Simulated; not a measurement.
# C2H9NOSi: molecular dynamics, part 2 of 2

Purpose: to follow the molecule's vibrations and see whether its bonds hold. The start is relaxed first. Runs: 250 steps of 0.5 fs under a Langevin thermostat at 1500 K; 250 steps of 1 fs at constant energy, with velocities drawn for 400 K. SMILES of the start: CN(C)[SiH2]O.

RKS BLYP/6-31G. The steps go on from the part before.

### Step 7. Run 2

250 steps of 1 fs at constant energy, with velocities drawn for 400 K, starting from the last frame of an earlier run, with new velocities.

input.yaml

```yaml
crystal:
  periodic: [false, false, false]
  atoms:
    - { symbol: Si, position_ang: [0.277088, -0.515858, 0.089005] }
    - { symbol: "N", position_ang: [-0.199573, 0.292418, 1.736127] }
    - { symbol: C, position_ang: [-1.464752, 1.143932, 1.58767] }
    - { symbol: H, position_ang: [-2.114907, 0.76172, 0.730209] }
    - { symbol: H, position_ang: [-2.124466, 0.808332, 2.529939] }
    - { symbol: H, position_ang: [-1.226114, 2.259468, 1.609644] }
    - { symbol: C, position_ang: [0.780709, 0.852142, 2.748234] }
    - { symbol: H, position_ang: [0.662133, 0.578604, 3.729722] }
    - { symbol: H, position_ang: [1.706787, 0.5886, 2.413889] }
    - { symbol: H, position_ang: [0.756814, 1.938492, 2.911232] }
    - { symbol: H, position_ang: [1.796522, -1.066847, 0.321816] }
    - { symbol: H, position_ang: [-0.0393, 0.640267, -0.842514] }
    - { symbol: O, position_ang: [-1.042755, -1.522114, -0.501432] }
    - { symbol: H, position_ang: [-1.480926, -2.203981, -0.007066] }
basis:
  gaussian: { orbitals: "6-31G" }
hamiltonian:
  xc: blyp
md:
  timestep: 1.0
  n_steps: 250
  ensemble: nve
  temperature: 400.0
  initial_velocities: maxwell_boltzmann
  seed: 124389
```

Command:

```
dft run input.yaml --threads 1 --pin off --max-ram 2048MiB --backend cpu --events-out ev --progress --plain --runs-dir out
```

Standard output, shortened:

```text
Warning: RAYON_NUM_THREADS=1 ignored (pool sized by the plan → 1); use --threads N
[...]
Functional definition: BLYP
[...]
970 factors; integrals over basis functions are off by at most 1.8e-4 eV
[...]
mean field -13629.29253313 eV, -500.8672623262 hartree, gradient 4.7e-6 eV, S^2 0.000000; 0 other end points of the search recorded, 0 dependent functions left out
[...]
reference -13629.29287229 eV, -500.8672747903 hartree; 25, 25 occupied and 42, 42 virtual orbitals, 970 factors
md step     0: t =     0.00 fs  T =   400.0 K  F+E_penalty+E_count = -13629.29253313 eV  E_kin = 0.620448 eV  conserved = -13628.67208513 eV  (28 SCF iters)
[...]
md step    18: t =    18.00 fs  T =   616.4 K  F+E_penalty+E_count = -13629.64537039 eV  E_kin = 0.956122 eV  conserved = -13628.68924806 eV  (28 SCF iters)
[...]
md step    36: t =    36.00 fs  T =   750.9 K  F+E_penalty+E_count = -13629.86148444 eV  E_kin = 1.164705 eV  conserved = -13628.69677967 eV  (28 SCF iters)
[...]
md step    54: t =    54.00 fs  T =   813.4 K  F+E_penalty+E_count = -13629.96503019 eV  E_kin = 1.261698 eV  conserved = -13628.70333197 eV  (27 SCF iters)
[...]
md step    72: t =    72.00 fs  T =   651.7 K  F+E_penalty+E_count = -13629.70542490 eV  E_kin = 1.010882 eV  conserved = -13628.69454261 eV  (29 SCF iters)
md step    73: t =    73.00 fs  T =   555.6 K  F+E_penalty+E_count = -13629.54512279 eV  E_kin = 0.861869 eV  conserved = -13628.68325398 eV  (28 SCF iters)
md step    74: t =    74.00 fs  T =   512.7 K  F+E_penalty+E_count = -13629.47486919 eV  E_kin = 0.795303 eV  conserved = -13628.67956668 eV  (28 SCF iters)
```

### Step 8. The output, continued: dynamics from the last frame of an earlier run

Output, continued, shortened:

```text
md step    75: t =    75.00 fs  T =   554.7 K  F+E_penalty+E_count = -13629.54847861 eV  E_kin = 0.860377 eV  conserved = -13628.68810144 eV  (28 SCF iters)
[...]
md step   100: t =   100.00 fs  T =   741.3 K  F+E_penalty+E_count = -13629.84563816 eV  E_kin = 1.149906 eV  conserved = -13628.69573192 eV  (28 SCF iters)
[...]
md step   125: t =   125.00 fs  T =   627.6 K  F+E_penalty+E_count = -13629.65995489 eV  E_kin = 0.973520 eV  conserved = -13628.68643509 eV  (28 SCF iters)
[...]
md step   150: t =   150.00 fs  T =   583.6 K  F+E_penalty+E_count = -13629.59131206 eV  E_kin = 0.905223 eV  conserved = -13628.68608876 eV  (28 SCF iters)
[...]
md step   173: t =   173.00 fs  T =   639.6 K  F+E_penalty+E_count = -13629.67413296 eV  E_kin = 0.992064 eV  conserved = -13628.68206893 eV  (28 SCF iters)
md step   174: t =   174.00 fs  T =   740.4 K  F+E_penalty+E_count = -13629.83644414 eV  E_kin = 1.148457 eV  conserved = -13628.68798704 eV  (28 SCF iters)
```

### Step 9. The output, continued: dynamics from the last frame of an earlier run

The log, continued, shortened:

```text
md step   175: t =   175.00 fs  T =   837.8 K  F+E_penalty+E_count = -13629.99271160 eV  E_kin = 1.299476 eV  conserved = -13628.69323525 eV  (28 SCF iters)
[...]
md step   194: t =   194.00 fs  T =   544.6 K  F+E_penalty+E_count = -13629.52704885 eV  E_kin = 0.844665 eV  conserved = -13628.68238387 eV  (28 SCF iters)
[...]
md step   213: t =   213.00 fs  T =   605.2 K  F+E_penalty+E_count = -13629.62467597 eV  E_kin = 0.938733 eV  conserved = -13628.68594261 eV  (28 SCF iters)
[...]
md step   232: t =   232.00 fs  T =   899.1 K  F+E_penalty+E_count = -13630.08380401 eV  E_kin = 1.394599 eV  conserved = -13628.68920490 eV  (28 SCF iters)
[...]
md step   249: t =   249.00 fs  T =   456.3 K  F+E_penalty+E_count = -13629.38847418 eV  E_kin = 0.707826 eV  conserved = -13628.68064768 eV  (27 SCF iters)
[...]
Atom 4 at    -2.150520     1.245538     2.167031 Å, force     0.792305    -0.344261    -0.006034 eV/Å
Atom 5 at    -0.986874     2.524549     1.995885 Å, force     0.439384    -0.933637    -0.849880 eV/Å
Atom 6 at     0.652016     0.269057     2.792590 Å, force    -0.789596     0.040587     0.460501 eV/Å
Atom 7 at     0.450845    -0.795636     3.150467 Å, force     1.384570     0.444136    -0.841784 eV/Å
Atom 8 at     1.717280     0.667243     2.549621 Å, force    -1.283701    -1.191021     0.960710 eV/Å
Atom 9 at     0.213797     0.743365     3.743403 Å, force     0.500894     0.535141    -1.385360 eV/Å
Atom 10 at     1.393022    -0.479982    -0.295773 Å, force     1.253071    -0.072084    -0.014349 eV/Å
Atom 11 at    -0.436198     0.619950    -1.170664 Å, force    -0.659245    -0.245495     0.398307 eV/Å
Atom 12 at    -0.626925    -1.880520    -0.109562 Å, force    -2.106688     1.089635    -0.735176 eV/Å
Atom 13 at    -0.152427    -2.666907     0.079439 Å, force     1.115597    -1.709382     0.429744 eV/Å
Dipole moment:     0.217027     0.018591     0.283654 e Å
```

It took 18 min on 1 thread of Arm Neoverse V1, shared host; peak memory 0.12 GiB.

### Step 10. What the atoms did

The trajectory, every 10 steps (energies from step 0):

```
time (fs)  T (K)  potential energy change (meV/atom)  total energy change (meV/atom)
      0.0    400                                 0.0                            0.00
     10.0    656                               -29.9                           -1.52
     20.0    731                               -38.8                           -2.14
     30.0    697                               -34.5                           -1.57
     40.0    691                               -32.8                           -0.61
     50.0    505                               -12.5                           -0.83
     60.0    579                               -21.4                           -1.66
     70.0    706                               -35.1                           -1.26
     80.0    381                                 1.4                           -0.69
     90.0    717                               -36.2                           -1.10
    100.0    741                               -39.5                           -1.69
    110.0    744                               -39.6                           -1.52
    120.0    707                               -35.1                           -1.03
    130.0    498                               -11.7                           -0.84
    140.0    551                               -17.8                           -1.07
    150.0    584                               -21.3                           -1.00
    160.0    585                               -21.5                           -0.93
    170.0    637                               -27.3                           -1.01
    180.0    774                               -42.5                           -1.09
    190.0    748                               -40.0                           -1.39
    200.0    774                               -42.7                           -1.17
    210.0    685                               -32.7                           -1.05
    220.0    811                               -47.0                           -1.49
    230.0    789                               -44.5                           -1.40
    240.0    585                               -21.5                           -1.07
    250.0    501                               -11.8                           -0.55
```

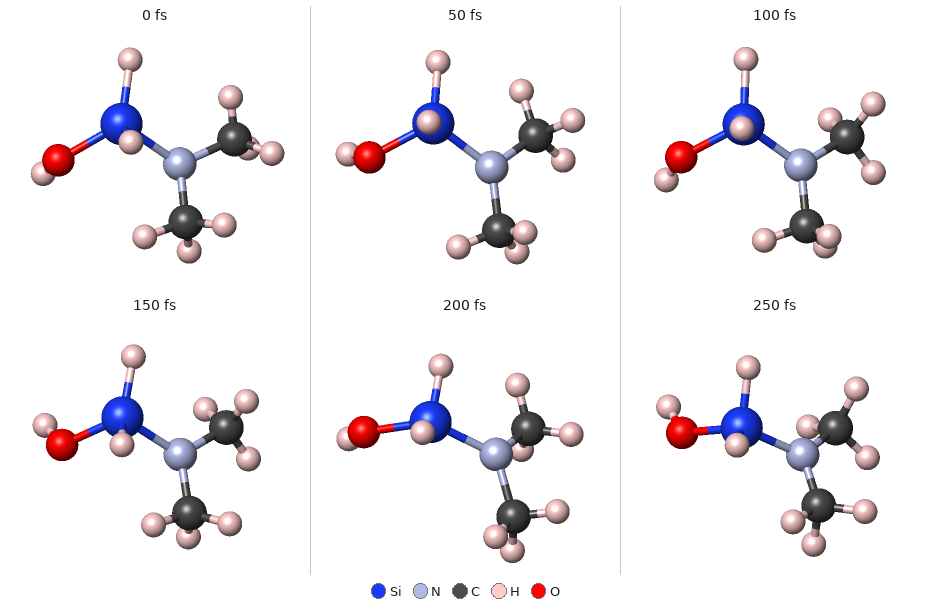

Six frames of the run, seen from a chosen angle. Sticks join atoms within a bonding distance in each frame.

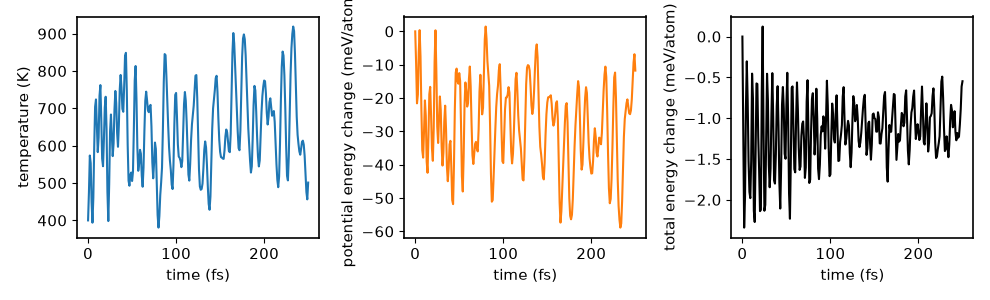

Time series of the run, each on its own scale.

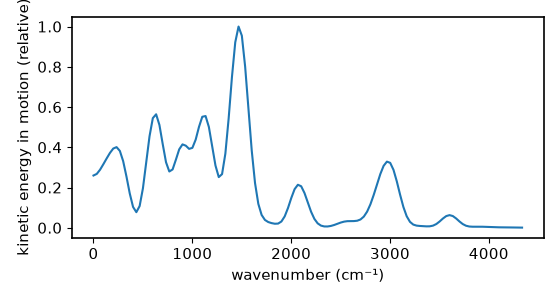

Power spectrum of the mass-weighted velocities; a run of 250 fs resolves no finer than about 270 cm⁻¹.

Maxima of the velocity power spectrum (cm⁻¹, relative height; resolution about 270 cm⁻¹): 230 (40), 630 (56), 900 (41), 1130 (56), 1470 (100), 2070 (21), 2970 (33).

### Step 11. Frames from the trajectory

Extended XYZ, with forces in eV/Å:

```xyz
14
time_fs=36.0 T=751 dE=-0.5690
Si    0.248   -0.490    0.136    0.457   -0.068    1.560
N    -0.231    0.389    1.640   -0.179    0.652   -2.063
C    -1.489    1.145    1.709   -0.325    0.520    2.497
H    -2.204    0.792    1.001   -0.763   -0.685   -0.733
H    -1.849    0.886    2.768   -0.371    0.630   -0.984
H    -1.545    2.295    1.626    0.888   -0.991    0.015
C     0.785    0.793    2.622    0.316   -1.068   -1.546
H     0.360    0.437    3.519   -0.617    0.994    2.387
H     1.592    0.057    2.547    0.821    0.310   -0.449
H     1.136    1.843    2.462   -0.147   -0.431    0.793
H     1.413   -1.260    0.791   -0.034    0.062   -0.681
H     0.580    0.456   -0.952    0.107    0.114   -0.661
O    -0.984   -1.529   -0.500   -0.022    1.111   -0.492
H    -0.982   -2.467   -0.304   -0.132   -1.150    0.357
14
time_fs=71.0 T=709 dE=-0.5041
Si    0.272   -0.433    0.118   -0.741   -0.253   -0.131
N    -0.247    0.543    1.511    1.862   -0.022    0.780
C    -1.539    1.111    1.792   -0.925    1.051   -0.662
H    -2.264    0.463    1.284   -0.579    0.360   -0.256
H    -1.793    1.060    2.859    0.113    0.001    0.283
H    -1.669    2.208    1.468    0.034   -1.060    0.201
C     0.760    0.628    2.616    1.541   -0.867    0.098
H     0.272    1.070    3.463   -0.944   -0.745    1.324
H     1.344   -0.371    2.763   -1.434    1.085    0.287
H     1.623    1.332    2.657    0.060    0.444   -1.620
H     1.396   -1.089    0.771    0.968   -0.557    0.077
H     0.673    0.315   -1.092    0.009    0.167   -0.539
O    -0.924   -1.616   -0.474   -0.851    0.187    1.242
H    -1.575   -1.921    0.259    0.887    0.210   -1.085
14
time_fs=107.0 T=559 dE=-0.2575
Si    0.294   -0.418    0.028   -3.027    2.177    0.570
N    -0.178    0.465    1.581   -0.207   -1.112    0.398
C    -1.545    1.102    1.685    1.203    0.034   -4.180
H    -2.235    0.654    0.908    0.546    0.017    0.642
H    -2.081    1.142    2.571   -0.607   -0.545    2.627
H    -1.430    2.138    1.338   -0.131    0.594    0.084
C     0.765    0.616    2.757   -2.369   -1.130    0.780
H     0.159    1.093    3.610    1.017    0.245   -1.087
H     0.960   -0.416    3.271    0.707    1.345   -1.120
H     1.566    1.224    2.328    0.808   -0.168    1.170
H     1.701   -0.778    0.046    0.985   -0.420    0.177
H    -0.138    0.619   -1.059    0.654   -0.654    0.185
O    -0.968   -1.580   -0.334   -0.656   -1.577    0.706
H    -1.391   -2.250    0.325    1.077    1.196   -0.952
14
time_fs=143.0 T=723 dE=-0.5163
Si    0.177   -0.348    0.011    2.222    0.180    1.197
N    -0.157    0.391    1.636   -1.816   -0.457   -2.086
C    -1.464    1.175    1.581    1.214   -1.214    0.602
H    -1.900    1.039    0.587   -0.681   -0.434    0.173
H    -2.098    0.916    2.458   -0.142    0.118   -0.631
H    -1.164    2.188    1.588   -0.030    2.013    0.482
C     0.696    0.552    2.756    2.243    3.057    1.148
H     0.284    1.172    3.636   -0.208   -1.145   -1.025
H     1.215   -0.308    3.130   -0.264   -1.437    0.502
H     1.619    1.200    2.514   -0.648   -0.144   -0.075
H     1.704   -0.848    0.098   -1.052    0.394   -0.141
H    -0.018    0.633   -1.164   -0.164   -0.388    0.478
O    -0.902   -1.642   -0.243   -0.539   -2.215   -0.387
H    -0.745   -2.619    0.000   -0.136    1.673   -0.237
14
time_fs=179.0 T=843 dE=-0.7042
Si    0.115   -0.368    0.064    2.191   -2.038    0.003
N    -0.185    0.584    1.510   -0.832    0.945    0.482
C    -1.372    1.399    1.758   -2.551   -1.908    1.427
H    -2.027    1.432    0.912   -0.137    0.625   -1.369
H    -2.149    0.864    2.477    1.356    0.353   -0.425
H    -1.291    2.369    2.242    0.870    0.624   -0.232
C     0.675    0.496    2.703    0.975    0.886   -0.474
H     0.046    0.506    3.614    0.286   -0.465    0.040
H     1.297   -0.396    2.544    0.137   -0.014    0.795
H     1.367    1.409    2.748   -0.569   -0.809    0.122
H     1.673   -0.796    0.372   -1.425    0.309   -0.261
H     0.132    0.341   -1.215   -0.444    0.494   -0.535
O    -0.773   -1.890   -0.396    0.012    0.520    1.158
H    -0.916   -2.534    0.372    0.130    0.477   -0.731
14
time_fs=214.0 T=550 dE=-0.2466
Si    0.127   -0.424    0.060   -1.503    1.235   -1.289
N    -0.240    0.668    1.504    2.773   -0.430   -0.502
C    -1.360    1.604    1.813   -0.118   -1.789   -0.558
H    -1.805    1.833    0.829   -0.653   -0.078    0.413
H    -1.915    0.867    2.466   -1.081    1.839   -0.113
H    -1.072    2.584    2.289    0.127   -0.902   -0.031
C     0.612    0.424    2.686    2.012   -2.109    0.456
H     0.332   -0.552    3.235   -0.276    1.344    0.121
H     1.738    0.139    2.457   -1.612    0.840   -0.277
H     0.666    1.310    3.348   -0.239   -0.325    0.067
H     1.637   -0.412   -0.231   -0.282   -0.437    0.659
H    -0.469    0.395   -1.097    0.068   -0.282    0.365
O    -0.727   -1.974   -0.365    0.435    2.055   -0.120
H    -0.683   -2.848    0.026    0.349   -0.960    0.810
14
time_fs=250.0 T=501 dE=-0.1647
Si   -0.030   -0.288   -0.029    1.377    0.179    0.430
N    -0.188    0.507    1.571    0.366   -0.197   -1.048
C    -1.214    1.488    1.540   -3.600    2.482    2.048
H    -1.769    1.645    0.570    1.210   -0.077    0.154
H    -2.151    1.246    2.167    0.792   -0.344   -0.006
H    -0.987    2.525    1.996    0.439   -0.934   -0.850
C     0.652    0.269    2.793   -0.790    0.041    0.461
H     0.451   -0.796    3.151    1.385    0.444   -0.842
H     1.717    0.667    2.550   -1.284   -1.191    0.961
H     0.214    0.743    3.743    0.501    0.535   -1.385
H     1.393   -0.480   -0.296    1.253   -0.072   -0.014
H    -0.436    0.620   -1.171   -0.659   -0.245    0.398
O    -0.627   -1.881   -0.110   -2.107    1.090   -0.735
H    -0.152   -2.667    0.079    1.116   -1.709    0.430
```

Reading of run 2. The temperature starts at 400 K and averages 657 K in the second half, where it ranges from 428 to 919 K; the start was no minimum (force components up to 3.2 eV/Å), and the potential energy that it sheds (30 meV/atom) turns into motion, which in so few atoms is no thermal temperature. The total energy strays from its start by at most 2.34 meV/atom, 3.3 % of the mean kinetic energy, fair for a step of 1 fs. No bond forms or breaks.

### Step 12. Summary of results

The summary covers parts 1 to 2.

```
                                 quantity                                    value
                  relaxation of the start                 12 moves, 0.597 eV lower
                            run 1: length                      250 steps of 0.5 fs
  run 1: temperature, first and last step                           1393 and 712 K
          run 1: temperature, second half           mean 813 K, from 557 to 1004 K
     run 1: potential energy, second half  +92 meV/atom from this run's first step
            run 1: bonds formed or broken                                        0
                            run 2: length                        250 steps of 1 fs
  run 2: temperature, first and last step                            400 and 501 K
          run 2: temperature, second half            mean 657 K, from 428 to 919 K
     run 2: potential energy, second half  -30 meV/atom from this run's first step
run 2: largest change of the total energy                            2.34 meV/atom
            run 2: bonds formed or broken                                        0
```

In words: Mean temperatures of the second halves: 813 K, 657 K. No bond formed or broke in any run. Averages from a run of 250 fs with 14 atoms are rough. The nuclei move classically, without zero-point motion, which matters most for hydrogen. The basis is very small, so the numbers are rough.
